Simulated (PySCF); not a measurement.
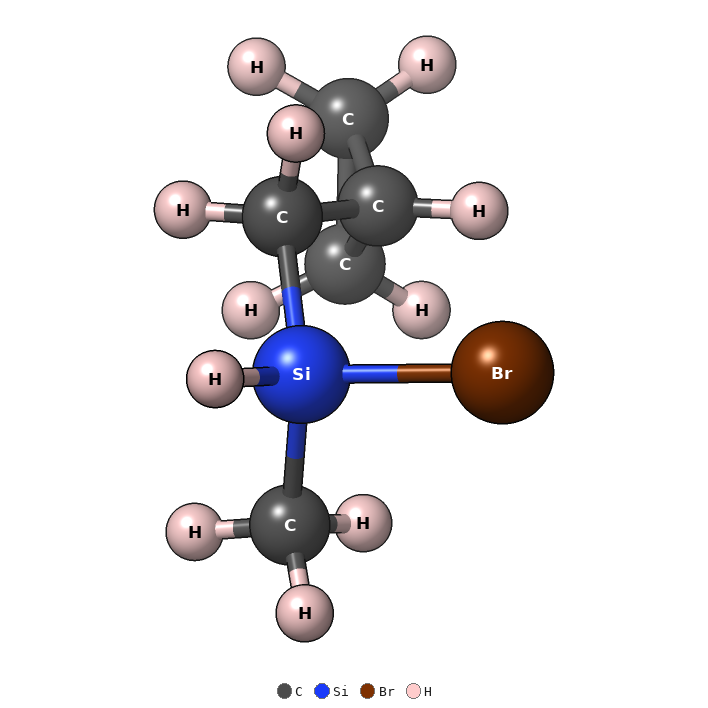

The geometry was computed by an optimisation with GFN2-xTB. No frequency run is at hand to confirm it as a minimum. Method: PBE0/pcSseg-1, gas phase (PySCF 2.14.0).

### What is the LUMO energy (Kohn–Sham orbital)?

0.61 eV.

### What is the HOMO energy (Kohn–Sham orbital)?

−7.68 eV.

### Estimate the dipole moment.

2.28 D.

The geometry is semi-empirical. Around Br, Si such bond lengths and angles can be off by a tenth of an ångström or more and by several degrees, and values that hang on the shape move with them.

Timing: the PBE0/pcSseg-1 NMR shielding run behind this (18 atoms in its input) took 58 s of wall time on one thread of Arm Neoverse V1, with a peak memory of 0.85 GiB. The host was shared with other jobs, which can slow a run.
